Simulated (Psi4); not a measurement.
# B3LYP/6-31G(d) (spherical functions) run of [BCl2]+ (SMILES Cl[B+]Cl)

Aim: the vertical singlet–triplet gap of [BCl2]+ at B3LYP/6-31G* (spherical functions), from 2 runs. 

Program for the calculation: Psi4 1.11.

## Step 1: The molecule

[BCl2]+: 3 atoms, total charge +1, spin state singlet. As SMILES, `Cl[B+]Cl`. The coordinates come from a PBE0-D4/def2-TZVP relaxation.

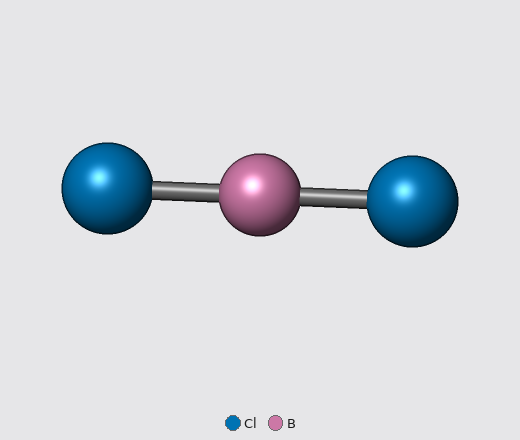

Viewed from a chosen angle; chlorine blue, boron pink.

## Step 2: Energy and forces at B3LYP/6-31G(d) (spherical functions)

The input, input.dat:

```
memory 1.6 GB

molecule {
  1 1
  Cl    -1.267920     0.785680    -0.605300
  B      0.000010     0.000020     0.000000
  Cl     1.267910    -0.785700     0.605290
  symmetry c1
  no_reorient
  no_com
}

set {
  basis 6-31G*
  reference rks
  puream true
  e_convergence 1e-09
  d_convergence 1e-08
  scf_type pk
  dft_radial_points 99
  dft_spherical_points 590
}

energy_value, wavefunction = gradient("b3lyp", return_wfn=True)
oeprop(wavefunction, "DIPOLE", "LOWDIN_CHARGES", "MULLIKEN_CHARGES")
```

Launch:

```
psi4 input.dat output.dat -n 1
```

output.dat:

```text
Psi4 1.11 release

gradient() will perform analytic gradient computation.

   => Loading Basis Set <=

    Name: 6-31G*
    Role: ORBITAL
    Keyword: BASIS

         ---------------------------------------------------------
                                   SCF
                              RKS Reference
                        1 Threads,   1525 MiB Core
         ---------------------------------------------------------

  ==> Geometry <==

    Molecular point group: c1
    Full point group: C1

    Geometry (in Angstrom), charge = 1, multiplicity = 1:

       Center              X                  Y                   Z               Mass
    ------------   -----------------  -----------------  -----------------  -----------------
         CL          -1.267920000000     0.785680000000    -0.605300000000    34.968852682000
         B            0.000010000000     0.000020000000     0.000000000000    11.009305360000
         CL           1.267910000000    -0.785700000000     0.605290000000    34.968852682000

  Running in c1 symmetry.

  Rotational constants: A = 1060578745.39088  B =      0.09302  C =      0.09302 [cm^-1]
  Rotational constants: A = 31795350898328.85938  B =   2788.61301  C =   2788.61301 [MHz]
  Nuclear repulsion =  103.386300936329633

  Charge       = 1
  Multiplicity = 1
  Electrons    = 38
  Nalpha       = 19
  Nbeta        = 19

  ==> Algorithm <==

  SCF Algorithm Type is PK.
  DIIS enabled.
  MOM disabled.
  Fractional occupation disabled.
  Guess Type is SAD.
  Energy threshold   = 1.00e-09
  Density threshold  = 1.00e-08
  Integral threshold = 1.00e-12

  ==> Primary Basis <==

  Basis Set: 6-31G*
    Blend: 6-31G*
    Number of shells: 22
    Number of basis functions: 50
    Number of Cartesian functions: 53
    Spherical Harmonics?: true
    Max angular momentum: 2

  ==> DFT Potential <==

   => LibXC <=

    Version 7.1.2

   => Composite Functional: B3LYP <=

    B3LYP Hyb-GGA Exchange-Correlation Functional

    Deriv               =              1
    GGA                 =           TRUE
    Meta                =          FALSE

    Exchange Hybrid     =           TRUE
    MP2 Hybrid          =          FALSE

   => Exchange Functionals <=

    0.0800   Slater exchange
    0.7200         Becke 88

   => Exact (HF) Exchange <=

    0.2000               HF

   => Correlation Functionals <=

    0.1900   Vosko, Wilk & Nusair (VWN5_RPA)
    0.8100   Lee, Yang & Parr

   => LibXC Density Thresholds  <==

    XC_HYB_GGA_XC_B3LYP:  1.00E-15

   => Molecular Quadrature <=

    Radial Scheme          =       TREUTLER
    Pruning Scheme         =           NONE
    Nuclear Scheme         =       TREUTLER

    Blocking Scheme        =         OCTREE
    BS radius alpha        =              1
    Pruning alpha          =              1
    Radial Points          =             99
    Spherical Points       =            590
    Total Points           =         158362
    Total Blocks           =           1245
    Max Points             =            256
    Max Functions          =             48
    Weights Tolerance      =       1.00E-15

  ==> Integral Setup <==

  Using in-core PK algorithm.
   Calculation information:
      Number of atoms:                   3
      Number of AO shells:              22
      Number of primitives:             69
      Number of atomic orbitals:        53
      Number of basis functions:        50

      Integral cutoff                 1.00e-12
      Number of threads:                 1

  Performing in-core PK
  Using 1626900 doubles for integral storage.
  We computed 29374 shell quartets total.
  Whereas there are 32131 unique shell quartets.

  ==> DiskJK: Disk-Based J/K Matrices <==

    J tasked:                  Yes
    K tasked:                  Yes
    wK tasked:                  No
    Memory [MiB]:              948
    Schwarz Cutoff:          1E-12

  Cached 100.0% of DFT collocation blocks in 0.191 [GiB].

  Minimum eigenvalue in the overlap matrix is 2.4711090753E-03.
  Reciprocal condition number of the overlap matrix is 6.7343728337E-04.
    Using symmetric orthogonalization.

  ==> Pre-Iterations <==

  SCF Guess: Superposition of Atomic Densities via on-the-fly atomic UHF (no occupation information).

   -------------------------
    Irrep   Nso     Nmo
   -------------------------
     A         50      50
   -------------------------
    Total      50      50
   -------------------------

  ==> Iterations <==

                        Total Energy        Delta E     RMS |[F,P]|

   @RKS iter SAD:  -945.38278879884660   -9.45383e+02   0.00000e+00
   @RKS iter   1:  -944.95864882195360    4.24140e-01   2.17422e-03 ADIIS/DIIS
   @RKS iter   2:  -944.95963820989243   -9.89388e-04   1.87125e-03 ADIIS/DIIS
   @RKS iter   3:  -944.96376577538808   -4.12757e-03   7.48523e-04 ADIIS/DIIS
   @RKS iter   4:  -944.96457529617828   -8.09521e-04   6.77183e-05 DIIS
   @RKS iter   5:  -944.96458254086849   -7.24469e-06   1.00709e-05 DIIS
   @RKS iter   6:  -944.96458269812933   -1.57261e-07   1.30592e-06 DIIS
   @RKS iter   7:  -944.96458270055280   -2.42346e-09   6.00126e-08 DIIS
   @RKS iter   8:  -944.96458270055837   -5.57066e-12   2.62982e-09 DIIS
  Energy and wave function converged.

  ==> Post-Iterations <==

   Electrons on quadrature grid:
      Ntotal   =   37.9999998992 ; deviation = -1.008e-07

    Orbital Energies [Eh]
    ---------------------

    Doubly Occupied:

       1A   -101.844914     2A   -101.844909     3A     -9.776622
       4A     -9.776601     5A     -7.537431     6A     -7.537410
       7A     -7.530958     8A     -7.530958     9A     -7.530950
      10A     -7.530950    11A     -7.171146    12A     -1.168549
      13A     -1.153823    14A     -0.784913    15A     -0.740178
      16A     -0.670078    17A     -0.670078    18A     -0.616751
      19A     -0.616751

    Virtual:

      20A     -0.312560    21A     -0.312560    22A     -0.229437
      23A     -0.052181    24A      0.034835    25A      0.089683
      26A      0.137151    27A      0.137151    28A      0.164459
      29A      0.218135    30A      0.218135    31A      0.278068
      32A      0.278068    33A      0.349753    34A      0.385467
      35A      0.385467    36A      0.493479    37A      0.537082
      38A      0.537082    39A      0.562379    40A      0.562379
      41A      0.620464    42A      0.682739    43A      0.682739
      44A      0.857981    45A      0.969433    46A      0.969433
      47A      1.118608    48A      1.355624    49A      1.355624
      50A      2.010248

    Final Occupation by Irrep:
              A
    DOCC [    19 ]
    NA   [    19 ]
    NB   [    19 ]

  @RKS Final Energy:  -944.96458270055837

   => Energetics <=

    Nuclear Repulsion Energy =            103.3863009363296328
    One-Electron Energy =               -1498.0879972620721219
    Two-Electron Energy =                 498.3111473819849380
    DFT Exchange-Correlation Energy =     -48.5740337568008229
    Empirical Dispersion Energy =           0.0000000000000000
    VV10 Nonlocal Energy =                  0.0000000000000000
    Total Energy =                       -944.9645827005583669

Computation Completed

Properties will be evaluated at   0.000000,   0.000000,   0.000000 [a0]

Properties computed using the SCF density matrix

 Multipole Moments:

 ------------------------------------------------------------------------------------
     Multipole            Electronic (a.u.)      Nuclear  (a.u.)        Total (a.u.)
 ------------------------------------------------------------------------------------

 L = 1.  Multiply by 2.5417464519 to convert [e a0] to [Debye]
 Dipole X            :          0.0002306           -0.0002268            0.0000039
 Dipole Y            :          0.0004669           -0.0004535            0.0000134
 Dipole Z            :          0.0003159           -0.0003213           -0.0000053
 Magnitude           :                                                    0.0000149

 ------------------------------------------------------------------------------------

	total time  =          4 seconds =       0.07 minutes

         ------------------------------------------------------------
                                   SCF GRAD
         ------------------------------------------------------------

  ==> Geometry <==

    Molecular point group: c1
    Full point group: C1

    Geometry (in Angstrom), charge = 1, multiplicity = 1:

       Center              X                  Y                   Z               Mass
    ------------   -----------------  -----------------  -----------------  -----------------
         CL          -1.267920000000     0.785680000000    -0.605300000000    34.968852682000
         B            0.000010000000     0.000020000000     0.000000000000    11.009305360000
         CL           1.267910000000    -0.785700000000     0.605290000000    34.968852682000

  Nuclear repulsion =  103.386300936329633

  ==> Basis Set <==

  Basis Set: 6-31G*
    Blend: 6-31G*
    Number of shells: 22
    Number of basis functions: 50
    Number of Cartesian functions: 53
    Spherical Harmonics?: true
    Max angular momentum: 2

  ==> DirectJKGrad: Integral-Direct SCF Gradients <==

    Gradient:                    1
    J tasked:                  Yes
    K tasked:                  Yes
    wK tasked:                  No
    Integrals threads:           1
    Schwarz Cutoff:          1E-12

  ==> DFT Potential <==

   => LibXC <=

    Version 7.1.2

   => Composite Functional: B3LYP <=

    B3LYP Hyb-GGA Exchange-Correlation Functional

    Deriv               =              1
    GGA                 =           TRUE
    Meta                =          FALSE

    Exchange Hybrid     =           TRUE
    MP2 Hybrid          =          FALSE

   => Exchange Functionals <=

    0.0800   Slater exchange
    0.7200         Becke 88

   => Exact (HF) Exchange <=

    0.2000               HF

   => Correlation Functionals <=

    0.1900   Vosko, Wilk & Nusair (VWN5_RPA)
    0.8100   Lee, Yang & Parr

   => LibXC Density Thresholds  <==

    XC_HYB_GGA_XC_B3LYP:  1.00E-15

   => Molecular Quadrature <=

    Radial Scheme          =       TREUTLER
    Pruning Scheme         =           NONE
    Nuclear Scheme         =       TREUTLER

    Blocking Scheme        =         OCTREE
    BS radius alpha        =              1
    Pruning alpha          =              1
    Radial Points          =             99
    Spherical Points       =            590
    Total Points           =         158362
    Total Blocks           =           1245
    Max Points             =            256
    Max Functions          =             48
    Weights Tolerance      =       1.00E-15

  -Total Gradient:
     Atom            X                  Y                   Z
    ------   -----------------  -----------------  -----------------
       1        0.006722090794    -0.004166531775     0.003209143369
       2       -0.000000357717     0.000002320565    -0.000000286194
       3       -0.006721731812     0.004164213534    -0.003208856741

	total time  =          2 seconds =       0.03 minutes

Properties will be evaluated at   0.000000,   0.000000,   0.000000 [a0]
OEProp: No title given, name of density matrix used for the following properties is 'SCF density'

 Multipole Moments:

 ------------------------------------------------------------------------------------
     Multipole            Electronic (a.u.)      Nuclear  (a.u.)        Total (a.u.)
 ------------------------------------------------------------------------------------

 L = 1.  Multiply by 2.5417464519 to convert [e a0] to [Debye]
 Dipole X            :          0.0002306           -0.0002268            0.0000039
 Dipole Y            :          0.0004669           -0.0004535            0.0000134
 Dipole Z            :          0.0003159           -0.0003213           -0.0000053
 Magnitude           :                                                    0.0000149

 ------------------------------------------------------------------------------------
  Mulliken Charges: (a.u.)
   Center  Symbol    Alpha    Beta     Spin     Total
       1    CL     8.35090  8.35090  0.00000  0.29819
       2     B     2.29819  2.29819  0.00000  0.40361
       3    CL     8.35090  8.35090  0.00000  0.29819

   Total alpha = 19.00000, Total beta = 19.00000, Total charge =  1.00000

  Lowdin Charges: (a.u.)
   Center  Symbol    Alpha    Beta     Spin     Total
       1    CL     8.23481  8.23481  0.00000  0.53038
       2     B     2.53038  2.53038  0.00000 -0.06076
       3    CL     8.23481  8.23481  0.00000  0.53038

  Total alpha = 19.00000, Total beta = 19.00000, Total charge =  1.00000

    Psi4 run time: 0:00:05.79
```

It took 7.2 s on 1 thread of Intel Xeon Platinum 8259CL at 2.50GHz (Skylake/Cascade Lake), shared host; peak memory 0.41 GiB.

(Part 1 of 2 ends here.)
